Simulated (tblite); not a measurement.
C₃H₁₂B₂O₂Si: geometry relaxation (part 1 of 2)

- system: C₃H₁₂B₂O₂Si
- method: GFN2-xTB geometry optimisation, gas phase (tblite 0.8.0)

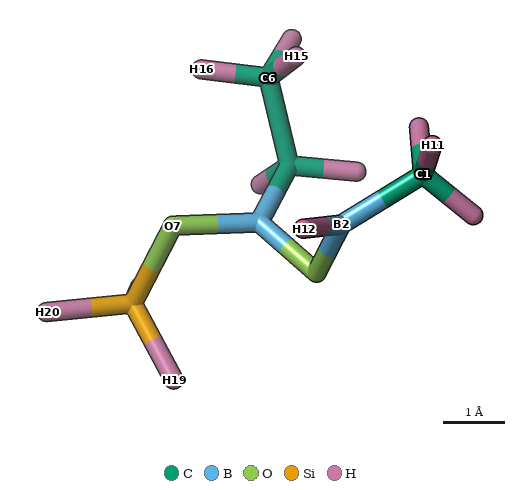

Fig. 1: The input geometry (stick view, seen at a tilt; atoms are numbered from 1 in the order of the input).

**Input**
```
{"job": {"xc": "GFN2-xTB", "basis": "xTB", "kind": "relax"}, "charge": 0, "multiplicity": 1}
C      2.905700     0.606300    -0.195000
B      1.997400    -0.505000     0.483900
O      0.975600    -1.208300    -0.271700
B     -0.297800    -0.514000     0.017000
C     -0.802700     0.677800    -0.897700
C     -0.978800     1.964000    -0.105500
O     -1.097100    -0.940500     1.175500
Si    -2.112400    -2.206600     0.621900
H      2.263200     1.454600    -0.511200
H      3.403000     0.179300    -1.076600
H      3.654300     0.971700     0.525400
H      2.243500    -0.860300     1.598800
H     -1.777400     0.400600    -1.354900
H     -0.059200     0.846800    -1.720300
H     -0.015600     2.274000     0.368200
H     -1.745000     1.830300     0.700700
H     -1.304800     2.783400    -0.776000
H     -3.035500    -1.712300    -0.418100
H     -1.309800    -3.312900     0.083600
H     -2.911800    -2.718000     1.748900
```

The first line tells a small driver script what to run in tblite; the rest is the geometry in Å.

Run on 1 CPU thread, shared host.

Launch command:
```bash
OMP_NUM_THREADS=1 python <driver script> task.json out
```

**The program's output**
```
step      E/eV     max force
  0    -680.03427    3.852
  1    -680.53222    2.699
  2    -680.84032    1.730
  3    -680.90936    0.999
  4    -680.99988    0.600
  5    -681.02909    0.503
  6    -681.13403    0.511
  7    -681.17015    0.483
  8    -681.20751    0.484
  9    -681.24307    0.535
 10    -681.29481    0.616
 11    -681.35351    0.680
 12    -681.41656    0.677
 13    -681.47213    0.460
 14    -681.51579    0.495
 15    -681.56061    0.448
 16    -681.60907    0.520
 17    -681.64672    0.491
 18    -681.66541    0.569
 19    -681.69842    0.349
 20    -681.71922    0.332
 21    -681.74325    0.265
 22    -681.75075    0.187
 23    -681.76362    0.203
 24    -681.77033    0.190
 25    -681.77576    0.130
 26    -681.77962    0.139
 27    -681.78341    0.128
 28    -681.78689    0.106
 29    -681.78996    0.131
 30    -681.79268    0.152
 31    -681.79568    0.133
 32    -681.79940    0.140
 33    -681.80319    0.156
 34    -681.80665    0.134
 35    -681.80986    0.140
 36    -681.81340    0.136
 37    -681.81747    0.209
 38    -681.82167    0.203
 39    -681.82540    0.144
 40    -681.82891    0.148
 41    -681.83232    0.172
 42    -681.83608    0.182
 43    -681.83982    0.116
 44    -681.84329    0.113
 45    -681.84613    0.130
 46    -681.84957    0.211
 47    -681.85421    0.227
 48    -681.85960    0.151
 49    -681.86449    0.157
 50    -681.86867    0.155
 51    -681.87297    0.226
 52    -681.87853    0.265
 53    -681.88525    0.204
 54    -681.89282    0.158
 55    -681.89815    0.183
 56    -681.90291    0.164
 57    -681.90880    0.180
 58    -681.91468    0.219
 59    -681.91941    0.164
 60    -681.92405    0.156
 61    -681.92883    0.164
 62    -681.93415    0.174
 63    -681.93649    0.231
 64    -681.94112    0.110
 65    -681.94399    0.098
 66    -681.94797    0.135
 67    -681.95068    0.130
 68    -681.95279    0.149
 69    -681.95463    0.098
 70    -681.95721    0.130
 71    -681.96151    0.235
 72    -681.96721    0.258
 73    -681.97242    0.179
 74    -681.97732    0.173
 75    -681.98244    0.165
 76    -681.98799    0.192
 77    -681.99350    0.231
 78    -681.99791    0.198
 79    -682.00323    0.188
 80    -682.00954    0.210
 81    -682.01715    0.244
 82    -682.02549    0.202
 83    -682.03432    0.199
 84    -682.04323    0.191
 85    -682.04933    0.271
 86    -682.05383    0.204
 87    -682.05753    0.194
 88    -682.06087    0.093
 89    -682.06468    0.136
 90    -682.06803    0.126
 91    -682.06962    0.108
 92    -682.07146    0.108
 93    -682.07336    0.118
 94    -682.07576    0.101
 95    -682.07768    0.088
 96    -682.07926    0.087
 97    -682.08081    0.102
 98    -682.08252    0.137
 99    -682.08422    0.116
100    -682.08577    0.089
101    -682.08708    0.082
102    -682.08820    0.090
103    -682.08945    0.092
104    -682.09096    0.088
105    -682.09285    0.094
106    -682.09515    0.099
107    -682.09755    0.089
108    -682.09971    0.099
109    -682.10159    0.106
110    -682.10347    0.096
111    -682.10541    0.131
112    -682.10679    0.085
113    -682.10834    0.091
114    -682.10938    0.077
115    -682.11033    0.086
116    -682.11156    0.084
117    -682.11272    0.080
118    -682.11377    0.076
119    -682.11485    0.067
120    -682.11604    0.091
121    -682.11737    0.090
122    -682.11875    0.089
123    -682.11997    0.086
124    -682.12092    0.067
125    -682.12169    0.063
126    -682.12241    0.054
127    -682.12301    0.059
128    -682.12354    0.063
129    -682.12392    0.048
130    -682.12423    0.034
131    -682.12446    0.033
132    -682.12467    0.030
133    -682.12482    0.026
134    -682.12493    0.018
135    -682.12500    0.017
136    -682.12508    0.024
137    -682.12519    0.025
138    -682.12533    0.028
139    -682.12552    0.036
140    -682.12580    0.046
141    -682.12620    0.067
142    -682.12673    0.063
143    -682.12731    0.053
144    -682.12783    0.056
145    -682.12829    0.050
146    -682.12870    0.060
147    -682.12909    0.046
148    -682.12942    0.044
149    -682.12966    0.040
150    -682.12985    0.033
151    -682.12999    0.037
152    -682.13009    0.022
153    -682.13018    0.023
154    -682.13027    0.026
155    -682.13037    0.026
156    -682.13047    0.022
157    -682.13055    0.018
158    -682.13061    0.017
159    -682.13067    0.016
160    -682.13075    0.019
161    -682.13083    0.016
162    -682.13091    0.021
163    -682.13101    0.030
164    -682.13116    0.033
165    -682.13137    0.044
166    -682.13163    0.037
167    -682.13190    0.036
168    -682.13217    0.043
169    -682.13254    0.044
170    -682.13290    0.052
171    -682.13318    0.038
172    -682.13337    0.032
173    -682.13352    0.045
174    -682.13372    0.029
175    -682.13395    0.030
176    -682.13411    0.028
177    -682.13428    0.028
178    -682.13447    0.028
179    -682.13464    0.026
180    -682.13480    0.028
181    -682.13492    0.031
182    -682.13506    0.028
183    -682.13520    0.032
184    -682.13536    0.030
185    -682.13548    0.024
186    -682.13559    0.022
187    -682.13571    0.025
188    -682.13586    0.033
189    -682.13604    0.032
190    -682.13622    0.031
191    -682.13642    0.036
192    -682.13666    0.041
193    -682.13698    0.058
194    -682.13733    0.069
195    -682.13777    0.061
196    -682.13826    0.051
197    -682.13907    0.055
198    -682.13957    0.059
199    -682.14035    0.063
200    -682.14098    0.069
201    -682.14151    0.072
202    -682.14232    0.067
203    -682.14281    0.066
204    -682.14351    0.073
205    -682.14391    0.053
206    -682.14426    0.055
207    -682.14456    0.043
208    -682.14484    0.034
209    -682.14516    0.036
210    -682.14529    0.033
211    -682.14549    0.037
212    -682.14568    0.032
213    -682.14588    0.030
214    -682.14609    0.034
215    -682.14631    0.041
216    -682.14654    0.041
217    -682.14678    0.042
218    -682.14699    0.033
219    -682.14715    0.040
220    -682.14727    0.038
221    -682.14746    0.032
222    -682.14771    0.051
223    -682.14788    0.048
224    -682.14808    0.036
225    -682.14824    0.033
226    -682.14840    0.025
227    -682.14854    0.034
228    -682.14873    0.036
229    -682.14893    0.046
230    -682.14929    0.042
231    -682.14968    0.059
232    -682.15008    0.049
233    -682.15032    0.084
234    -682.15065    0.036
235    -682.15092    0.030
236    -682.15119    0.054
237    -682.15142    0.053
238    -682.15166    0.034
239    -682.15187    0.028
240    -682.15205    0.048
241    -682.15212    0.098
242    -682.15248    0.045
243    -682.15278    0.048
244    -682.15311    0.047
245    -682.15342    0.064
246    -682.15366    0.044
247    -682.15391    0.052
248    -682.15414    0.028
249    -682.15434    0.024
250    -682.15445    0.020
251    -682.15453    0.011
252    -682.15456    0.011
253    -682.15458    0.016
254    -682.15461    0.014
255    -682.15464    0.014
256    -682.15469    0.014
257    -682.15474    0.015
258    -682.15479    0.015
259    -682.15484    0.014
260    -682.15489    0.012
261    -682.15495    0.015
262    -682.15499    0.015
263    -682.15504    0.015
264    -682.15508    0.012
265    -682.15513    0.013
266    -682.15515    0.013
267    -682.15519    0.013
268    -682.15522    0.017
269    -682.15524    0.012
270    -682.15526    0.018
271    -682.15529    0.017
272    -682.15532    0.016
273    -682.15535    0.017
274    -682.15538    0.016
275    -682.15543    0.016
276    -682.15549    0.018
277    -682.15556    0.019
278    -682.15563    0.020
279    -682.15572    0.023
280    -682.15583    0.026
281    -682.15601    0.030
282    -682.15623    0.031
283    -682.15647    0.035
284    -682.15660    0.050
285    -682.15673    0.033
286    -682.15689    0.023
287    -682.15714    0.027
288    -682.15732    0.032
289    -682.15747    0.055
290    -682.15765    0.024
291    -682.15780    0.030
292    -682.15795    0.027
293    -682.15807    0.028
294    -682.15815    0.021
295    -682.15821    0.018
296    -682.15829    0.024
297    -682.15839    0.030
298    -682.15849    0.025
299    -682.15857    0.018
300    -682.15862    0.017
301    -682.15868    0.021
302    -682.15874    0.023
303    -682.15879    0.018
304    -682.15885    0.018
305    -682.15891    0.017
306    -682.15899    0.023
307    -682.15910    0.030
308    -682.15922    0.021
309    -682.15932    0.018
310    -682.15939    0.019
311    -682.15945    0.016
312    -682.15951    0.016
313    -682.15958    0.017
314    -682.15965    0.018
315    -682.15972    0.019
316    -682.15979    0.021
317    -682.15988    0.022
318    -682.15997    0.024
319    -682.16006    0.026
320    -682.16014    0.028
321    -682.16025    0.028
322    -682.16037    0.027
323    -682.16049    0.027
324    -682.16060    0.032
325    -682.16072    0.026
326    -682.16087    0.031
327    -682.16102    0.031
328    -682.16118    0.032
329    -682.16134    0.034
330    -682.16147    0.025
331    -682.16162    0.034
332    -682.16174    0.036
333    -682.16194    0.035
334    -682.16211    0.027
335    -682.16229    0.031
336    -682.16242    0.040
337    -682.16259    0.034
338    -682.16275    0.026
339    -682.16289    0.026
340    -682.16302    0.026
341    -682.16315    0.025
342    -682.16326    0.022
343    -682.16333    0.024
344    -682.16341    0.028
345    -682.16347    0.023
346    -682.16352    0.017
347    -682.16355    0.013
348    -682.16358    0.016
349    -682.16362    0.015
350    -682.16365    0.014
351    -682.16369    0.016
352    -682.16374    0.016
353    -682.16378    0.014
354    -682.16382    0.017
355    -682.16384    0.016
356    -682.16387    0.011
357    -682.16391    0.013
358    -682.16394    0.012
359    -682.16396    0.011
360    -682.16397    0.007
361    -682.16398    0.006
362    -682.16399    0.005
363    -682.16399    0.007
364    -682.16400    0.008
365    -682.16401    0.007
366    -682.16401    0.006
367    -682.16402    0.006
368    -682.16402    0.007
369    -682.16403    0.006
370    -682.16404    0.006
371    -682.16405    0.005
372    -682.16405    0.005
373    -682.16406    0.004
374    -682.16406    0.005
375    -682.16407    0.003
376    -682.16407    0.003
377    -682.16407    0.004
378    -682.16407    0.004
379    -682.16408    0.003
380    -682.16408    0.003
381    -682.16408    0.003
```

**Trajectory as extended XYZ (Å, eV, eV/Å), 12 frames, from step=0 to step=381**
```
20
Properties=species:S:1:pos:R:3:forces:R:3 step=0 energy=-680.03427
C     2.9057    0.6063   -0.1950   -0.3570   0.0620   0.2100
B     1.9974   -0.5050    0.4839   -0.7290  -1.4310  -0.8310
O     0.9756   -1.2083   -0.2717   -1.0300   3.0140   2.1660
B    -0.2978   -0.5140    0.0170    0.8860  -1.8400   1.5000
C    -0.8027    0.6778   -0.8977    0.3100  -0.3840  -0.7190
C    -0.9788    1.9640   -0.1055   -0.1470   0.7830   0.6010
O    -1.0971   -0.9405    1.1755    0.2150  -0.9670  -3.2510
Si   -2.1124   -2.2066    0.6219    0.5920   0.6400   0.7650
H     2.2632    1.4546   -0.5112    0.6020  -0.4740   0.0060
H     3.4030    0.1793   -1.0766   -0.1390   0.4100   0.2690
H     3.6543    0.9717    0.5254   -0.2430  -0.0530  -0.5540
H     2.2435   -0.8603    1.5988   -0.2800   0.0210  -0.3550
H    -1.7774    0.4006   -1.3549    0.5640   0.2200   0.1310
H    -0.0592    0.8468   -1.7203   -0.7190  -0.0780   0.5120
H    -0.0156    2.2740    0.3682   -0.7830  -0.2520  -0.2940
H    -1.7450    1.8303    0.7007    0.7150   0.1410  -0.6860
H    -1.3048    2.7834   -0.7760    0.1140  -0.3860   0.4270
H    -3.0355   -1.7123   -0.4181    0.1410   0.0290   0.0990
H    -1.3098   -3.3129    0.0836   -0.0380   0.1450   0.0040
H    -2.9118   -2.7180    1.7489    0.3270   0.4010  -0.0020
20
Properties=species:S:1:pos:R:3:forces:R:3 step=34 energy=-681.80665
C     3.0391    0.6287   -0.2134   -0.0310   0.0050   0.0490
B     2.1803   -0.3500    0.7094   -0.0010  -0.0640  -0.0840
O     0.8874   -0.6134    0.5731    0.0140   0.0590   0.0130
B    -0.3343   -0.4625    0.0164    0.0530   0.0100   0.0020
C    -0.8043    0.7910   -0.8835    0.0120   0.0030  -0.0250
C    -1.0028    2.0879   -0.0920    0.0410  -0.0210   0.0120
O    -1.2063   -1.4436    0.2379    0.0490  -0.0340   0.0030
Si   -2.3566   -2.5296    0.4815   -0.0400  -0.0230   0.0950
H     2.4788    1.4551   -0.6430   -0.0660  -0.0960  -0.0660
H     3.4804    0.0600   -1.0327   -0.0380   0.0730   0.0120
H     3.8655    1.0547    0.3516    0.0200  -0.0240  -0.0390
H     2.7509   -0.9506    1.5579   -0.0700   0.0780   0.0750
H    -1.7462    0.5531   -1.3828    0.0330  -0.0570   0.0100
H    -0.0625    0.9599   -1.6687   -0.0210   0.0830   0.0300
H    -0.0680    2.3854    0.3753    0.0180   0.0740   0.0110
H    -1.7430    1.9465    0.6935    0.0060  -0.0140  -0.0310
H    -1.3478    2.8873   -0.7474    0.0600  -0.0030   0.0450
H    -3.5004   -2.1825   -0.3619   -0.0480  -0.0180  -0.0770
H    -1.7788   -3.8252    0.1332   -0.0250  -0.0290  -0.0270
H    -2.7367   -2.4417    1.8927    0.0360   0.0010  -0.0090
20
Properties=species:S:1:pos:R:3:forces:R:3 step=69 energy=-681.95463
C     2.8764    0.4940   -0.3648    0.0730  -0.0550  -0.0180
B     2.0391   -0.0003    0.8976    0.0330  -0.0200  -0.0300
O     0.8214   -0.4870    0.7405    0.0430   0.0070   0.0160
B    -0.2809   -0.5252   -0.0169   -0.0290  -0.0320   0.0040
C    -0.7508    0.7829   -0.8246   -0.0240   0.0450  -0.0260
C    -0.8628    2.0016    0.0956   -0.0180   0.0190  -0.0270
O    -1.0008   -1.6516   -0.0361   -0.0110  -0.0570  -0.0060
Si   -2.2855   -2.5459    0.3188   -0.0550   0.0070   0.0410
H     2.2631    1.0866   -1.0409    0.0280  -0.0180   0.0380
H     3.2074   -0.3719   -0.9344    0.0440  -0.0320  -0.0520
H     3.7613    1.0719   -0.1181    0.0030   0.0030   0.0590
H     2.4806    0.0017    1.9930   -0.0230   0.0890  -0.0190
H    -1.6939    0.6187   -1.3458   -0.0710  -0.0030   0.0680
H    -0.0105    1.0032   -1.5964    0.0170   0.0130  -0.0230
H     0.0758    2.1452    0.6310   -0.0780   0.0300  -0.0050
H    -1.6591    1.8502    0.8226    0.0480   0.0370  -0.0060
H    -1.0810    2.9020   -0.4765   -0.0060   0.0060   0.0280
H    -3.4381   -2.1205   -0.4823    0.0110   0.0260  -0.0350
H    -1.8937   -3.9143   -0.0042    0.0340  -0.0040  -0.0030
H    -2.5734   -2.3305    1.7390   -0.0190  -0.0630  -0.0040
```

Timing: the GFN2-xTB geometry optimisation behind this (20 atoms in its input) took 4.2 s of wall time on one thread of Arm Neoverse N1. The machine was shared with other jobs.
